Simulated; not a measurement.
# The potential across Y/Mo(100)

A slab of Y/Mo(100) between vacuum on both sides (PBE, 5 × 5 k-points in the plane). The curve is the electrostatic potential energy of an electron, averaged over planes parallel to the surface; zero is the Fermi level.

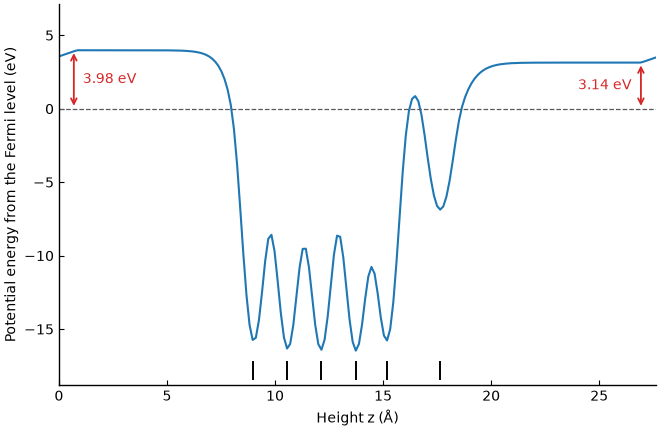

Away from the slab the potential is flat, and its height above the Fermi level is the work function: 3.14 eV on the upper face and 3.98 eV on the lower one. The difference of 0.84 eV is the step that the slab's dipole makes between its two sides. The kink at the cell's edge is the counter-step of the dipole correction. The ticks at the foot mark the six atomic layers, the adsorbate among them, 8.6 Å from the first to the last. There is one Y atom to 19.8 Å² of surface. Y sits on the upper face alone, on top of metal atoms; whether it would rather sit elsewhere isn't told here. The lower face is bare. Near the atoms the curve depends on how their cores are smoothed; only its flat parts count here. With so few layers the work function can still change by about a tenth of an eV as the slab grows.

Unless a measurement is named, the values are calculated.

Measured cost: 8.6 min on 4 threads of Arm Neoverse V1, shared host (relaxation of atoms and DOS, PBE, YMo10, 22 atoms, k-mesh 5×5×1, cutoff 420 eV).
